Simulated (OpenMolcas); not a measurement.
**A workflow on C3H3F3 (3,3,3-trifluoropropene)**

We compute the energy (HF/6-31G*), then the energy (CASSCF(10,10)/6-31G*), then the energy (CASPT2(10,10)/6-31G*) of C3H3F3 (3,3,3-trifluoropropene). 

Program for the calculation: OpenMolcas 26.06.

**1. The structure to begin with**

C3H3F3: 9 atoms, total charge 0, spin state singlet. As SMILES, `C=CC(F)(F)F`. The shape is that of a GFN2-xTB optimisation.

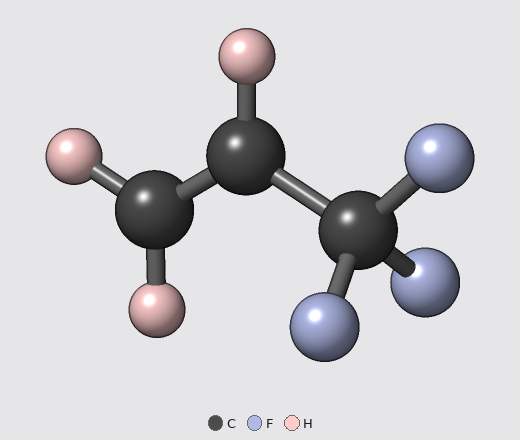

The structure, seen from a chosen angle (carbon dark grey, fluorine light blue, hydrogen pink).

**2. A single-point energy at HF/6-31G(d) (RICD fitting, Cartesian functions) (run 1)**

File coord.xyz:

```xyz
9

C      0.076840    -1.344680     0.383060
C     -0.412050    -0.120740     0.445890
C      0.107180     0.975700    -0.437910
F     -0.051790     0.702480    -1.745700
F     -0.512620     2.141820    -0.213050
F      1.422110     1.199780    -0.263740
H      0.866990    -1.602380    -0.303250
H     -0.295870    -2.130040     1.016520
H     -1.200780     0.178060     1.118170
```

File step1.inp:

```
* C3H3F3 Hartree-Fock
>>> EXPORT MOLCAS_PRINT=2

&GATEWAY
  Coord = coord.xyz
  Basis = 6-31G*
  Group = NoSym
  RICD

&SEWARD

&SCF
  PrOrbitals = 0
```

On the command line:

```
$ export MOLCAS_MEM=1860
$ pymolcas step1.inp > step1.log
```

What it wrote:

```text
--- Start Module: gateway ---
[...]
--- Stop Module: gateway /rc=_RC_ALL_IS_WELL_ ---
--- Start Module: seward ---
[...]
      Basis functions           96
--- Stop Module: seward /rc=_RC_ALL_IS_WELL_ ---
[...]
--- Start Module: scf ---
[...]
       Convergence after  11 Iterations
[...]
::    Total SCF energy                               -413.6514457071
[...]
      Total spin, S                                     0.0000000000
[...]
      Total electronic charge=   48.000000
      Total            charge=   -0.000000
[...]
      Dipole Moment (debye):
      Origin of the operator (angstrom)=    0.1346    0.7017   -0.3717
                   X= -6.7821E-01               Y= -2.2541E+00               Z=  1.4383E+00           Total=  2.7585E+00
      Quadrupole Moment (debye*angstrom):
[...]
--- Stop Module: scf /rc=_RC_ALL_IS_WELL_ ---
[...]
```

It took 5.1 s on 1 thread of Intel Xeon Platinum 8259CL at 2.50GHz (Skylake/Cascade Lake), shared host; peak memory 0.081 GiB.

**3. The energy at CASSCF(10,10)/6-31G(d) (RICD fitting, Cartesian functions) (run 2)**

coord.xyz is that of step 2.

File step2.inp:

```
* C3H3F3 CASSCF

&GATEWAY
  Coord=coord.xyz
  Basis=6-31G*
  Group=NoSym
  RICD

&SEWARD

&RASSCF
  FileOrb=$CurrDir/step1.ScfOrb
  Spin=1
  Nactel=10 0 0
  Inactive=19
  Ras2=10
  OrbListing=Nothing
```

On the command line:

```
$ export MOLCAS_MEM=1860
$ pymolcas step2.inp > step2.log
```

What it wrote:

```text
--- Start Module: gateway ---
[...]
--- Stop Module: gateway /rc=_RC_ALL_IS_WELL_ ---
--- Start Module: seward ---
[...]
      Basis functions           96
--- Stop Module: seward /rc=_RC_ALL_IS_WELL_ ---
[...]
--- Start Module: rasscf ---
[...]
      Number of active orbitals                 10
[...]
      Spin quantum number                      0.0
[...]
      Active orbitals                           10
[...]
      Number of CSFs                         19404
[...]
      Number of root(s) required                 1
[...]
 ###    WARNING: Large orbital rotation.                                     ###
 ###############################################################################
      Molecular orbital  20 of symmetry 1 MO space 2  weight is    0.349062
[...]
 ###    WARNING: Large orbital rotation.                                     ###
 ###############################################################################
      Molecular orbital  21 of symmetry 1 MO space 2  weight is    0.048466
[...]
      Convergence after 18 iterations
[...]
      printout of CI-coefficients larger than  0.05 for root  1
      energy=    -413.770609
      conf/sym  1111111111     Coeff  Weight
             1  2222200000  -0.96302 0.92740
            27  2222020000   0.16688 0.02785
            75  2u22du0d00  -0.05808 0.00337
      Natural orbitals and occupation numbers for root  1
      sym 1:   1.981031   1.985177   1.978258   1.979355   1.926834   0.073868   0.019684   0.021092   0.018241   0.016461
      ************************************************************************************************************************
      *                                                    Final results                                                     *
[...]
::    RASSCF root number  1 Total energy:   -413.77060906
[...]
      Total electronic charge=   48.000000
      Total            charge=   -0.000000
[...]
      Dipole Moment (debye):
      Origin of the operator (angstrom)=    0.1346    0.7017   -0.3717
                   X= -7.1402E-01               Y= -2.1290E+00               Z=  1.4308E+00           Total=  2.6626E+00
      Quadrupole Moment (debye*angstrom):
[...]
--- Stop Module: rasscf /rc=_RC_ALL_IS_WELL_ ---
[...]
```

It took 15 s on 1 thread of Intel Xeon Platinum 8259CL at 2.50GHz (Skylake/Cascade Lake), shared host; peak memory 0.081 GiB.

**4. A single-point energy at CASPT2(10,10)/6-31G(d) (RICD fitting, Cartesian functions, ipea shift 0.25 Eh, pt2 variant SS) (run 3)**

coord.xyz is that of step 3.

File step3.input:

```
&GATEWAY
COORD=coord.xyz
BASIS=6-31G*
GROUP=NoSym
RICD
&SEWARD
&RASSCF
FILEORB=$CurrDir/step2.RasOrb
SPIN=1
NACTEL=10 0 0
INACTIVE=19
RAS2=10
ORBLISTING=Nothing
&CASPT2
IMAGINARY=0.2
```

On the command line:

```
$ export MOLCAS_MEM=1860
$ pymolcas step3.input > step3.log
```

What it wrote:

```text
--- Start Module: gateway ---
[...]
--- Stop Module: gateway /rc=_RC_ALL_IS_WELL_ ---
[...]
      Basis functions           96
[...]
--- Start Module: rasscf ---
[...]
      Number of active orbitals                 10
[...]
      Spin quantum number                      0.0
[...]
      Active orbitals                           10
[...]
      Number of CSFs                         19404
[...]
      Number of root(s) required                 1
[...]
      Convergence after  6 iterations
[...]
      printout of CI-coefficients larger than  0.05 for root  1
      energy=    -413.770609
      conf/sym  1111111111     Coeff  Weight
             1  2222200000  -0.96301 0.92739
            27  2222020000   0.16689 0.02785
            75  2u22du0d00  -0.05809 0.00337
      Natural orbitals and occupation numbers for root  1
      sym 1:   1.981030   1.985177   1.978257   1.979354   1.926822   0.073879   0.019685   0.021093   0.018241   0.016462
      ************************************************************************************************************************
      *                                                    Final results                                                     *
[...]
::    RASSCF root number  1 Total energy:   -413.77060906
[...]
      Total electronic charge=   48.000000
      Total            charge=   -0.000000
[...]
      Dipole Moment (debye):
      Origin of the operator (angstrom)=    0.1346    0.7017   -0.3717
                   X= -7.1403E-01               Y= -2.1291E+00               Z=  1.4309E+00           Total=  2.6628E+00
      Quadrupole Moment (debye*angstrom):
[...]
--- Stop Module: rasscf /rc=_RC_ALL_IS_WELL_ ---
[...]
--- Start Module: caspt2 ---
[...]
      E2 (Variational):          -0.7795536734
      Total energy:            -414.5501627333
[...]
      Reference weight:           0.83902
[...]
::    CASPT2 Root  1     Total energy:   -414.55016273
[...]
--- Stop Module: caspt2 /rc=_RC_ALL_IS_WELL_ ---
[...]
```

Wall time 27 s (1 thread of Intel Xeon Platinum 8259CL at 2.50GHz (Skylake/Cascade Lake), shared host); peak memory 0.081 GiB.

**5. What came out**

| quantity | value |
| --- | --- |
| run 1, HF/6-31G*: total energy | -413.65145 Eh |
| run 1, HF/6-31G*: dipole moment | 2.76 D |
| run 1, HF/6-31G*: HOMO energy | -11.22 eV |
| run 1, HF/6-31G*: LUMO energy | 3.60 eV |
| run 1, HF/6-31G*: HOMO–LUMO gap | 14.83 eV |
| run 2, CASSCF(10,10)/6-31G*: total energy | -413.77061 Eh |
| run 2, CASSCF(10,10)/6-31G*: dipole moment (CASSCF density) | 2.66 D |
| run 3, CASPT2(10,10)/6-31G*: total energy | -414.55016 Eh |
| run 3, CASPT2(10,10)/6-31G*: dipole moment (CASSCF density) | 2.66 D |
